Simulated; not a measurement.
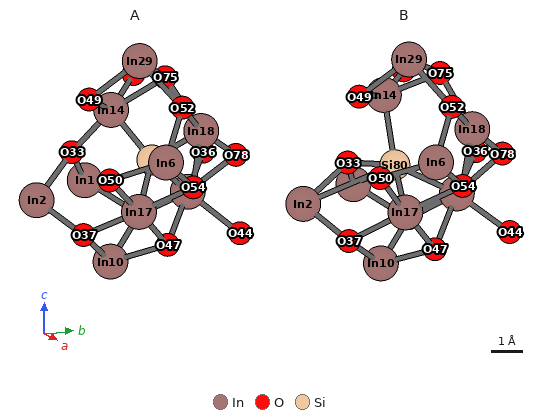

Two geometries of a defect cell of composition In$_{32}$O$_{47}$Si (cell charge −1), drawn at one scale. One is the start of a relaxation, the other its converged end. Style: ball-and-stick. Shown: the atoms within 4.2 Å of the atom that moves most (axes of the cell of the calculation (origin shifted)), slightly off an axis.

Level of theory: DFT, PBEsol, PAW, plane waves. (plane-wave cutoff 420 eV; k-point mesh 1 × 1 × 1; mesh shifted by (0.25, 0.25, 0.25); collinear spin; atoms relaxed in a fixed cell; force threshold 0.03 eV/Å; at most 80 steps)

### Which of the two is the end point?

Structure B is the relaxed one. Over 11 geometry steps the energy falls by 4.652 eV per cell of the calculation. The largest force component goes from 3.7 to 0.03 eV/Å. The atom that moves furthest is the Si atom (1.02 Å along [−3 −2 −1]). By element the largest moves are Si 1.02 Å, In 0.54 Å, O 0.41 Å. The lattice vectors keep their values. Some distances before and after: O–Si 2.976 → 1.739 Å, In–Si 2.199 → 3.303 Å, In–Si 3.987 → 3.215 Å, In–Si 4.036 → 3.279 Å. New bonds form, among them: O–Si (2.98 → 1.74 Å). Bonds break, among them: In–Si (2.20 → 3.30 Å). Bond angles that change, for instance: O–In–Si 99.3° → 78.6°, O–In–Si 79.3° → 94.9°, O–In–Si 140.5° → 151.7°. The program noted that the starting moments weren't kept. The run took 13 s on 1 × NVIDIA GB200 with 8 threads of Arm Neoverse-V2, peak memory 2 GiB.

Limits of the set-up: the cell is charged, on a uniform background, and energies carry no finite-size correction.
